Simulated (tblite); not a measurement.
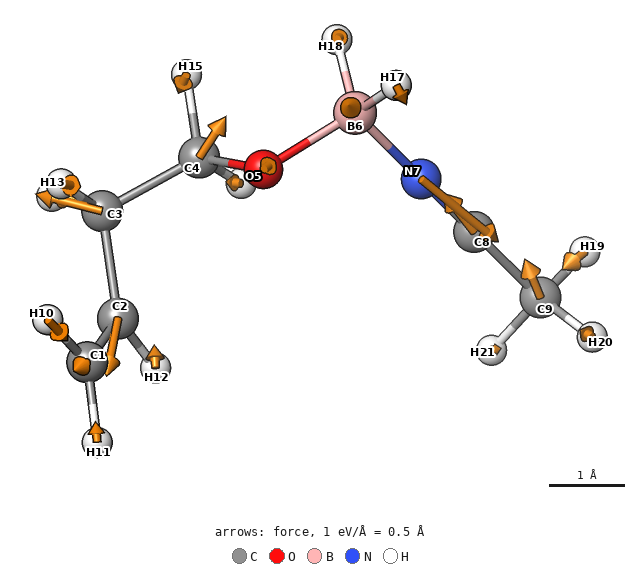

Starting geometry of C$_{6}$H$_{12}$BNO with the computed forces as orange arrows. Style: ball-and-stick. Shown at a tilt.

All numbers below come from tblite 0.8.0, GFN2-xTB geometry optimisation, gas phase. 

What follows when this structure is relaxed?

It isn't relaxed: the largest force vector, on the N atom, is 3.13 eV/Å. The final displacements have little in common with the starting forces (cosine between the two patterns 0.12). The atom that moves furthest after the best rigid fit is an H atom (2.90 Å). Largest moves by element: H 2.90 Å, C 1.73 Å, O 0.71 Å, B 0.51 Å, N 0.24 Å. Near-neighbour distances that change, for instance: B–N 1.489 → 1.583 Å, C–C 1.486 → 1.539 Å, C–C 1.478 → 1.429 Å, B–O 1.477 → 1.431 Å. Bond angles that change, for instance: B–N–C 178.7° → 157.4°, C–O–B 105.5° → 120.0°, C–C–H 125.4° → 115.0°. Among other motions, groups turn about C–O by about 30°. Over 251 geometry steps the energy falls by 0.702 eV.

The GFN2-xTB geometry optimisation behind this (21 atoms in its input) needed 3.2 s on one thread of Arm Neoverse N1, with a peak memory of 0.18 GiB. The host was shared, so the time is rough.
